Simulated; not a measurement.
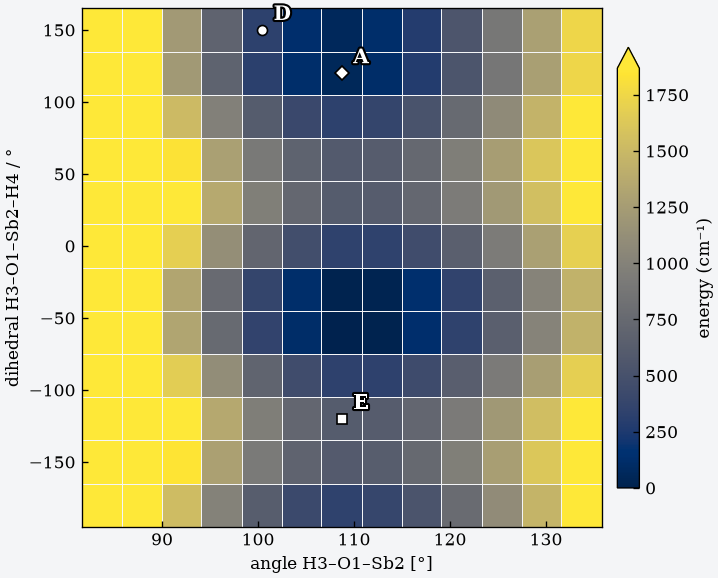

H3OSb, SMILES [OH][SbH2]. First axis: angle H3–O1–Sb2. Second axis: dihedral H3–O1–Sb2–H4. Nothing is relaxed (all other coordinates rigid). Grid: 13 × 12 points. Points are written as (first, second). Energies are in cm⁻¹, from the lowest grid point. Computed with RHF-MP2, frozen core/def2-TZVP.

In the figure: one coloured cell a grid point, one colour for all values above the top of the scale, lettered points.

Is A the lowest point of the computed grid?

Answer. No. A lies 53 cm⁻¹ above the lowest grid point, which is at (108.7°, −60°). It is a local minimum.

Rank the lettered points by energy, lowest first.

Answer. A (53 cm⁻¹), D (327 cm⁻¹), E (608 cm⁻¹).

Cost: the MP2/def2-TZVP run behind this (5 atoms in its input) took 7.4 min of wall time on one thread of Arm Neoverse V2. The host was shared, and the program was a development build.
